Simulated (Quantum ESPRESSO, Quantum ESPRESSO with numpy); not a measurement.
# CdH2 (invented, CdI2 type): band edges, effective masses and transport, part 7 of 7

Wanted: the gap, valleys, effective masses and constant-relaxation-time transport of CdH2 (invented, CdI2 type).

Quantum ESPRESSO 7.5; DFT PBE, scalar-relativistic, plane waves, SG15 norm-conserving pseudopotentials.

So far. Step 6 (Bands along a path): The path shows an indirect gap of 1.63 eV (valence top between K and Γ, conduction bottom at K). The least direct gap is 2.47 eV. Step 9 (Curvature at the band edges): The refined gap is 1.601 eV, 33 meV under the value on the ground-state mesh, which misses an extremum.

### Step 10. Boltzmann transport at constant relaxation time

Boltzmann transport with one relaxation time: doping only moves the chemical potential, and τ drops out of the Seebeck and Hall coefficients.

This step: DFT PBE, scalar-relativistic, plane waves, SG15 norm-conserving pseudopotentials (Quantum ESPRESSO with numpy post-processing).

This step gave:

```
hole density-of-states mass at 300 K     : 2.76 m_e, all valleys
electron density-of-states mass at 300 K : 0.793 m_e, all valleys; rough where light
gap used                                 : 1.601 eV
```

Rigid bands, constant relaxation time; rows that the mesh does not resolve are left out; y agrees with x. Transport, by row, the first 40 of 46 rows:

```
T (K)  doping (cm^-3, + holes)  mu - E_VBM (eV)  S x (uV/K)  S z (uV/K)  sigma/tau x (1/(Ω m s))  sigma/tau z (1/(Ω m s))  kappa_e/tau x (W/(m K s))  kappa_e/tau z (W/(m K s))  S² sigma/tau x (W/(m K² s))  S² sigma/tau z (W/(m K² s))  R_H, B along z (cm³/C)  Lorenz number (1e-8 V²/K²)  conductivity mass (m_e)  minority/majority carriers  mean S with tau ~ 1/DOS (uV/K)
  300                 -1.00e21            1.979       -29.3         4.9                  1.02e20                  3.30e18                    7.23e14                    2.36e13                      8.76e10                     78400000                -0.00621                        2.37                    0.408                    6.50e-35                           -23.1
  300                 -3.00e20             1.79       -60.1       -40.9                  3.39e19                  2.45e18                    2.40e14                    1.54e13                      1.23e11                       4.09e9                 -0.0207                        2.35                    0.361                    3.30e-31                           -28.7
  300                 -1.00e19            1.592      -271.4      -264.5                  1.21e18                  1.08e17                    6.99e12                    5.75e11                      8.94e10                       7.58e9                  -0.622                        1.91                    0.333                    2.10e-26                          -222.2
  300                 -3.00e18            1.557        -372      -365.4                  3.65e17                  3.27e16                    2.07e12                    1.71e11                      5.05e10                       4.37e9                   -2.07                        1.88                    0.333                    2.70e-25                          -321.5
  300                 -1.00e18            1.528      -465.7      -459.2                  1.22e17                  1.09e16                    6.87e11                    5.69e10                      2.64e10                       2.30e9                   -6.22                        1.87                    0.332                    2.50e-24                          -414.9
  300                 -1.00e17            1.468      -663.7      -657.3                  1.22e16                  1.09e15                    6.86e10                     5.68e9                       5.36e9                       4.72e8                   -62.2                        1.87                    0.332                    2.50e-22                          -612.7
  300                  1.00e17           0.1822       827.2       820.3                  5.96e15                  1.28e15                    3.46e10                     6.89e9                       4.08e9                       8.62e8                    50.4                        1.92                     0.64                    2.50e-22                           773.1
  300                  1.00e18           0.1226       628.8       621.9                  5.96e16                  1.28e16                    3.46e11                    6.89e10                      2.36e10                       4.95e9                    5.04                        1.92                     0.64                    2.50e-24                           574.8
  300                  3.00e18           0.0941       534.3       527.4                  1.79e17                  3.84e16                    1.04e12                    2.07e11                      5.11e10                      1.07e10                    1.68                        1.92                     0.64                    2.80e-25                           480.3
  300                  1.00e19           0.0624       431.1       424.1                  5.96e17                  1.28e17                    3.47e12                    6.91e11                      1.11e11                      2.30e10                   0.504                        1.93                     0.64                    2.50e-26                           377.3
  300                  3.00e19           0.0325       337.9       330.8                  1.79e18                  3.83e17                    1.05e13                    2.08e12                      2.04e11                      4.19e10                   0.168                        1.94                    0.641                    2.60e-27                           284.8
  300                  1.00e20          -0.0038       239.1       231.8                  5.95e18                  1.26e18                    3.57e13                    7.06e12                      3.40e11                      6.78e10                    0.05                        1.99                    0.643                    1.90e-28                           187.9
  300                  3.00e20          -0.0463       157.7       149.7                  1.77e19                  3.68e18                    1.12e14                    2.17e13                      4.40e11                      8.24e10                  0.0163                         2.1                    0.649                    1.20e-29                           109.9
  300                  1.00e21          -0.1187        90.7        80.2                  5.72e19                  1.11e19                    3.97e14                    7.16e13                      4.71e11                      7.15e10                 0.00452                         2.3                    0.674                    2.20e-31                            46.6
  600                 -1.00e21            1.975       -54.4         0.9                  1.01e20                  3.21e18                    1.33e15                    3.95e13                      2.98e11                      2580000                -0.00621                        2.19                    0.413                    9.20e-18                           -39.3
  600                 -3.00e20            1.775      -111.5       -72.4                  3.33e19                  2.13e18                    4.28e14                    2.01e13                      4.13e11                      1.12e10                 -0.0207                        2.13                    0.369                    1.50e-15                             -66
  600                 -1.00e20            1.665      -180.4      -153.1                  1.15e19                  8.70e17                    1.41e14                    7.77e12                      3.75e11                      2.04e10                 -0.0621                        2.02                    0.354                    3.70e-14                            -128
  600                 -3.00e19            1.582      -273.1      -249.8                  3.51e18                  2.79e17                    4.12e13                    2.41e12                      2.61e11                      1.74e10                  -0.207                        1.94                    0.348                    6.20e-13                          -217.1
  600                 -1.00e19            1.518      -364.4      -342.2                  1.17e18                  9.47e16                    1.36e13                    8.08e11                      1.56e11                      1.11e10                  -0.622                        1.91                    0.346                    6.30e-12                          -307.2
  600                 -3.00e18            1.454      -466.9      -445.2                  3.53e17                  2.86e16                    4.06e12                    2.43e11                      7.69e10                       5.67e9                   -2.07                         1.9                    0.346                    7.30e-11                          -409.3
  600                 -1.00e18            1.397      -561.2      -539.6                  1.18e17                  9.55e15                    1.35e12                    8.10e10                      3.70e10                       2.78e9                   -6.22                         1.9                    0.345                    6.70e-10                          -503.4
  600                 -1.00e17            1.277      -759.5      -737.9                  1.18e16                  9.56e14                    1.35e11                     8.10e9                       6.78e9                       5.21e8                   -62.2                        1.89                    0.345                     6.70e-8                          -701.6
  600                  1.00e17           0.4233       932.1       913.5                  5.72e15                  1.12e15                    7.04e10                    1.14e10                       4.97e9                       9.32e8                    45.9                        2.02                    0.673                     6.70e-8                           862.7
  600                  1.00e18           0.3042       733.7       715.1                  5.72e16                  1.12e16                    7.04e11                    1.14e11                      3.08e10                       5.71e9                    4.59                        2.02                    0.673                    6.70e-10                           664.3
  600                  3.00e18           0.2473       639.1       620.5                  1.72e17                  3.35e16                    2.11e12                    3.41e11                      7.01e10                      1.29e10                    1.53                        2.02                    0.673                    7.50e-11                           569.7
  600                  1.00e19           0.1848       535.5       516.9                  5.72e17                  1.12e17                    7.04e12                    1.14e12                      1.64e11                      2.98e10                   0.459                        2.02                    0.673                    6.70e-12                           466.2
  600                  3.00e19            0.127       441.5       422.8                  1.72e18                  3.34e17                    2.12e13                    3.41e12                      3.34e11                      5.97e10                   0.153                        2.02                    0.674                    7.30e-13                           372.3
  600                  1.00e20           0.0616       339.9       320.9                  5.70e18                  1.10e18                    7.07e13                    1.14e13                      6.59e11                      1.14e11                  0.0455                        2.04                    0.676                    6.20e-14                             271
  600                  3.00e20          -0.0039       251.2       231.3                  1.70e19                  3.22e18                    2.14e14                    3.39e13                      1.07e12                      1.72e11                  0.0149                        2.07                    0.682                    5.80e-15                           182.9
  600                  1.00e21          -0.0933       165.6       143.3                  5.52e19                  9.85e18                    7.14e14                    1.10e14                      1.51e12                      2.02e11                 0.00416                        2.13                    0.703                    3.10e-16                            99.2
  900                 -1.00e21            1.967       -77.1        -9.4                  9.86e19                  3.01e18                    1.80e15                    4.61e13                      5.85e11                       2.68e8                -0.00623                        2.02                    0.422                    7.10e-12                           -54.5
  900                 -3.00e20             1.75      -150.7       -97.2                  3.24e19                  1.80e18                    5.68e14                    2.02e13                      7.35e11                      1.70e10                 -0.0207                        1.93                    0.381                    3.90e-10                          -102.4
  900                 -1.00e20            1.623      -230.6      -186.3                  1.11e19                  7.29e17                    1.90e14                    7.57e12                      5.92e11                      2.53e10                 -0.0623                        1.88                    0.368                     6.00e-9                          -174.4
  900                 -3.00e19            1.513      -328.2      -287.5                  3.38e18                  2.33e17                    5.69e13                    2.36e12                      3.64e11                      1.93e10                  -0.208                        1.85                    0.363                     8.30e-8                          -269.1
  900                 -1.00e19            1.423        -421      -381.3                  1.13e18                  7.92e16                    1.89e13                    7.95e11                      2.00e11                      1.15e10                  -0.623                        1.84                    0.361                     7.90e-7                          -361.1
  900                 -3.00e18            1.328      -524.1      -484.7                  3.40e17                  2.39e16                    5.68e12                    2.40e11                      9.33e10                       5.62e9                   -2.08                        1.83                    0.361                     9.00e-6                          -463.9
  900                 -1.00e18            1.242      -618.5      -579.1                  1.13e17                  7.99e15                    1.91e12                    8.31e10                      4.33e10                       2.68e9                   -6.23                        1.85                     0.36                     8.20e-5                          -558.3
  900                 -1.00e17            1.064      -807.7      -756.5                  1.15e16                  8.14e14                    3.87e11                    4.03e10                       7.48e9                       4.66e8                   -61.2                        3.81                    0.359                      0.0081                          -754.8
  900                  1.00e17           0.6902       957.7       953.5                  5.56e15                  9.65e14                    4.97e11                    4.04e10                       5.10e9                       8.78e8                    37.1                        9.51                    0.705                      0.0081                           696.5
  900                  1.00e18           0.5122       796.5       770.2                  5.43e16                  9.51e15                    9.56e11                    1.34e11                      3.44e10                       5.64e9                    4.09                        1.93                    0.716                     8.20e-5                           719.8
```

Mean of the diagonal. The Seebeck coefficient by p-type doping:

```
p-type doping (cm^-3)  300 K (μV/K)  600 K (μV/K)  900 K (μV/K)
               1.0e17           825           926           956
               1.0e18           626           728           788
               3.0e18           532           633           693
               1.0e19           429           529           590
               3.0e19           336           435           495
               1.0e20           237           334           393
               3.0e20           155           244           301
               1.0e21          87.2           158           206
```

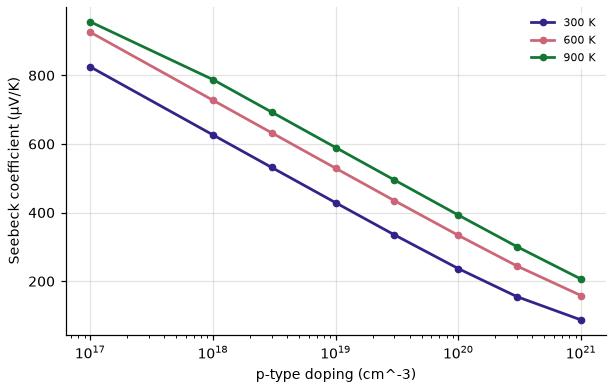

Seebeck coefficient, plotted against p-type doping.

The density of states by energy, zero at the valence-band maximum; read off at these points:

```
energy (eV)  density of states (states/eV/cell)
     -1.500                               0.472
     -1.250                               0.431
     -1.000                                0.54
     -0.750                                1.84
     -0.720                                2.09
     -0.500                                1.89
     -0.440                                2.11
     -0.250                                1.37
      0.000                               0.042
      0.250                                   0
      0.500                                   0
      0.750                                   0
      1.000                                   0
      1.250                                   0
      1.500                                   0
      1.750                               0.098
      2.000                               0.207
      2.250                               0.247
      2.500                               0.323
      2.580                               0.458
      2.750                               0.352
      2.920                                1.21
      3.000                                1.19
```

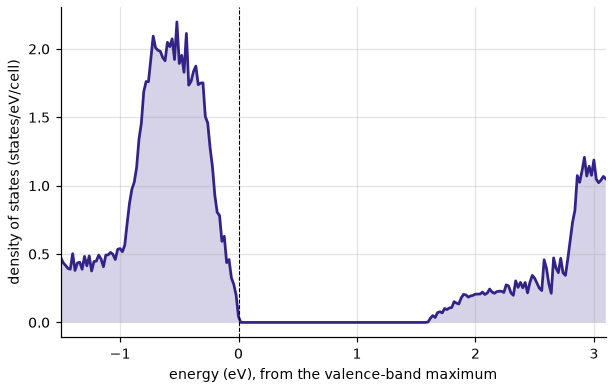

Density of states against energy.

Settings: bands on 18×18×8 points, 1515 star functions (5 a point), sums on 90×90×48; no shift of the gap.

The thermal density-of-states mass of electrons, 0.79 mₑ, agrees with 0.78 mₑ from the curvature and the valley count.

### Step 11. Results

```
gap                                                      : 1.601 eV, indirect
valence-band maximum                                     : Γ–K at 0.71
conduction-band minimum                                  : K
electron masses (mₑ)                                     : 0.224, 0.224, 2.37
electron valleys                                         : 2
hole masses (mₑ)                                         : 0.353, 0.651, 2.18
hole valleys                                             : 6
Seebeck coefficient at 300 K, n-type 1e19 cm⁻³ (x, y, z) : -271, -271, -264 µV/K
Seebeck coefficient at 300 K, p-type 1e19 cm⁻³ (x, y, z) : 431, 431, 424 µV/K
```

**Reading.** CdH2 (invented, CdI2 type) has an indirect gap of 1.60 eV at this level, from Γ–K at 0.71 to K, with conductivity masses of 0.32 mₑ (from the curvature) for electrons and 0.62 mₑ for holes. The conduction valley is strongly anisotropic: its heaviest mass is 11 times its lightest. Between 1e17 and 1e18 cm⁻³ the Seebeck coefficient of holes falls by 198 µV/K, the (k/e) ln 10 = 198 µV/K a decade of a non-degenerate gas. Semilocal functionals usually give gaps that are too small, and light masses that are too light along with them. Spin–orbit coupling is left out, which can shift and split bands of the heavier elements. The structure was built on a prototype and is not known to exist; its stability against other structures was not tested.

Wall times in the study that this comes from, which may hold more runs than are used here (Quantum ESPRESSO's pw.x, PBE, CdH2, 3 atoms, cutoff 60 Ry), all on 4 MPI ranks of Arm Neoverse V1, shared host:

| run | k-mesh | dense mesh | runs | wall time |
| --- | --- | --- | --- | --- |
| SCF | 6×6×4 | – | 1 | 4 s |
| cell relaxation | 9×9×4 | – | 1 | 1.8 min |
| SCF | 9×9×4 | – | 1 | 6.5 s |
| states at fixed density | 18×18×8 | 18×18×8 | 1 | 27 s |
| bands at fixed density | – | – | 4 | 2.5 to 11 s each |

Each time is that of one step. Some steps read the files of earlier runs, which need not all be listed here.

[Launcher and loader lines and one remark on files are left out of these logs.]

[Logs are printed without paths, hosts, clocks, repeated set-up lines and the standing remarks that a program may print on its own settings, such as how far it seeks lower states.]

[Hosts, paths, dates, database ids (printed as entryN), source tags and the programs' standing remarks are cut or masked in the printed files.]
